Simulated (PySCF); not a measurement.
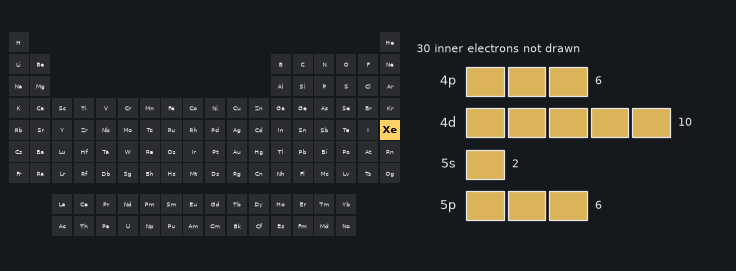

Fig. 1: Left, the place of xenon in the periodic table; right, the outer shells of the nominal configuration: a box for each of the 2l + 1 orbitals, shaded by the share of the shell that is filled, with the electron count at the right.

## Atomic calculation for Xe

System: Xe, configuration 1s2 2s2 2p6 3s2 3p6 3d10 4s2 4p6 4d10 5s2 5p6, multiplicity 1.
Method: unrestricted HF, def2-SVP with ECP28, scalar-relativistic core potential (PySCF).

**Key numbers**

- outcome: converged
- total energy (valence electrons, under a core potential): −328.298394 hartree
- SCF iterations: 14
- hardware: 1 thread of Arm Neoverse N1, 77 GiB of memory available, shared host

**Notes**

Caveats: level shift left on, which raises the virtual orbital energies.

**Input file**
```python
from pyscf import gto, scf, dft, mp, cc
import basis_set_exchange as bse
txt = bse.get_basis("def2-SVP", elements=["Xe"], fmt="nwchem", header=False)
cut = txt.index("\nECP")
mol = gto.M(atom="Xe 0 0 0", charge=0, spin=0, symmetry="D2h",
            basis=gto.basis.parse(txt[:cut]),
            ecp={"Xe": gto.basis.parse_ecp(txt[cut:])})
mf = scf.UHF(mol)
mf.irrep_nelec = {'Ag': (4, 4), 'B1g': (1, 1), 'B2g': (1, 1), 'B3g': (1, 1), 'B1u': (2, 2), 'B2u': (2, 2), 'B3u': (2, 2)}
mf.kernel()
```

The script is an equivalent of what the driver set up; the driver computed the properties (radii, ⟨L²⟩, response) afterwards. It also set what the script leaves out: max_cycle = 50, level_shift = 0.5, guess = 1e. It held the occupations shell by shell, which the script's counts by irreducible representation don't always enforce.

Launched within a batch (the task file carries these settings):
```bash
OMP_NUM_THREADS=1 python <driver script> TASK.json OUT
```

**Output (extracts)**
```
damping factor = 0
level_shift factor = 0.5
DIIS = <class 'pyscf.scf.diis.CDIIS'>
diis_start_cycle = 1
diis_space = 10
diis_damp = 0
SCF conv_tol = 1e-09
SCF conv_tol_grad = None
number electrons alpha = 13  beta = 13
irrep_nelec {'Ag': (4, 4), 'B1g': (1, 1), 'B2g': (1, 1), 'B3g': (1, 1), 'Au': (0, 0), 'B1u': (2, 2), 'B2u': (2, 2), 'B3u': (2, 2)}
alpha HOMO (Ag) = 1.05772470819828  LUMO (B3u) = 1.29390465658131
  HOMO = 1.0577247082  LUMO = 1.29390465658  gap/eV = 6.42678
cycle= 1 E= -267.145904929708  delta_E= 20.5  |g|=   13  |ddm|= 39.3
alpha HOMO (B3u) = -3.8795743716413  LUMO (Au) = -3.87134738856868
  HOMO = -3.87957437164  LUMO = -3.87134738857  gap/eV = 0.22387
cycle= 2 E= -298.590208741061  delta_E= -31.4  |g|= 8.33  |ddm|= 20.1
alpha HOMO (B2u) = 0.137789181626208  LUMO (Ag) = 0.584554674385712
  HOMO = 0.137789181626  LUMO = 0.584554674386  gap/eV = 12.15711
cycle= 3 E= -328.188349240845  delta_E= -29.6  |g|= 0.574  |ddm|= 16.3
alpha HOMO (B3u) = -0.465602729623924  LUMO (B2u) = 0.79015554040759
  HOMO = -0.465602729624  LUMO = 0.790155540408  gap/eV = 34.17092
cycle= 4 E= -328.285699385971  delta_E= -0.0974  |g|= 0.135  |ddm|= 1.07
alpha HOMO (B2u) = -0.458623609352798  LUMO (B3u) = 0.795767793272308
  HOMO = -0.458623609353  LUMO = 0.795767793272  gap/eV = 34.13373
cycle= 5 E= -328.296430837263  delta_E= -0.0107  |g|= 0.0485  |ddm|= 0.404
alpha HOMO (B2u) = -0.456108221130364  LUMO (B3u) = 0.797731043356531
  HOMO = -0.45610822113  LUMO = 0.797731043357  gap/eV = 34.11870
cycle= 6 E= -328.29817599925  delta_E= -0.00175  |g|= 0.0139  |ddm|= 0.186
alpha HOMO (B2u) = -0.456304818416317  LUMO (B3u) = 0.798262445461345
  HOMO = -0.456304818416  LUMO = 0.798262445461  gap/eV = 34.13851
cycle= 7 E= -328.29836154775  delta_E= -0.000186  |g|= 0.00474  |ddm|= 0.0579
alpha HOMO (B2u) = -0.456263202917049  LUMO (B3u) = 0.798464723051908
  HOMO = -0.456263202917  LUMO = 0.798464723052  gap/eV = 34.14289
cycle= 8 E= -328.298388435322  delta_E= -2.69e-05  |g|= 0.00178  |ddm|= 0.0175
alpha HOMO (B2u) = -0.456137246860239  LUMO (B3u) = 0.798549466996667
  HOMO = -0.45613724686  LUMO = 0.798549466997  gap/eV = 34.14176
cycle= 9 E= -328.298392767061  delta_E= -4.33e-06  |g|= 0.00072  |ddm|= 0.00584
alpha HOMO (B2u) = -0.456036977181897  LUMO (B3u) = 0.798590038820144
  HOMO = -0.456036977182  LUMO = 0.79859003882  gap/eV = 34.14014
cycle= 10 E= -328.298393522614  delta_E= -7.56e-07  |g|= 0.000302  |ddm|= 0.00228
alpha HOMO (B2u) = -0.456054104321341  LUMO (B3u) = 0.798587346719938
  HOMO = -0.456054104321  LUMO = 0.79858734672  gap/eV = 34.14053
cycle= 11 E= -328.298393649868  delta_E= -1.27e-07  |g|= 0.000125  |ddm|= 0.000875
alpha HOMO (B3u) = -0.456060519780292  LUMO (B2u) = 0.798585885743606
  HOMO = -0.45606051978  LUMO = 0.798585885744  gap/eV = 34.14067
cycle= 12 E= -328.298393671546  delta_E= -2.17e-08  |g|= 4.96e-05  |ddm|= 0.000361
alpha HOMO (B3u) = -0.45606037738237  LUMO (B2u) = 0.798585894660016
  HOMO = -0.456060377382  LUMO = 0.79858589466  gap/eV = 34.14066
cycle= 13 E= -328.29839367497  delta_E= -3.42e-09  |g|= 1.99e-05  |ddm|= 0.000144
alpha HOMO (B3u) = -0.456060530226622  LUMO (B2u) = 0.798585894898863
  HOMO = -0.456060530227  LUMO = 0.798585894899  gap/eV = 34.14067
cycle= 14 E= -328.298393675513  delta_E= -5.43e-10  |g|= 7.9e-06  |ddm|= 5.73e-05
converged SCF energy = -328.298393675513  <S^2> = -1.5987212e-14  2S+1 = 1
```

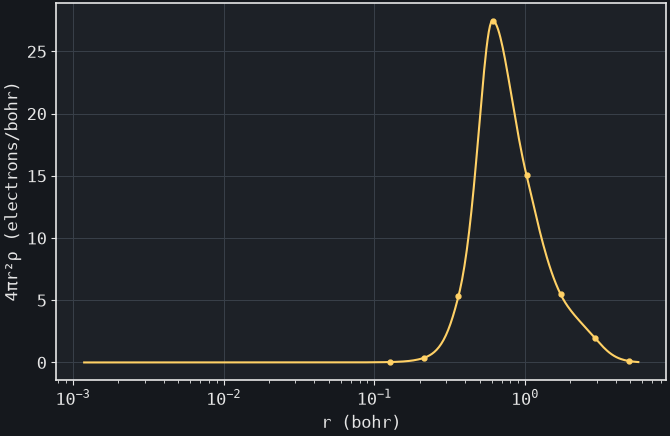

Fig. 2: Spherically averaged radial density 4πr²ρ of the mean field (valence electrons alone, under a core potential); markers are the stored points, which are sparse, and the line is a monotone interpolation between them. The largest stored value is 27.5 electrons/bohr at r = 0.61 bohr. Root-mean-square radii of the shells: 4s 0.767, 4p 0.820, 4d 0.936, 5s 2.03, 5p 2.48 bohr.

Run time: the PySCF run behind this needed 0.39 s of wall time on one thread of Arm Neoverse N1. The machine was shared, so the time is rough. Work shared with other runs, such as the integrals, isn't counted.
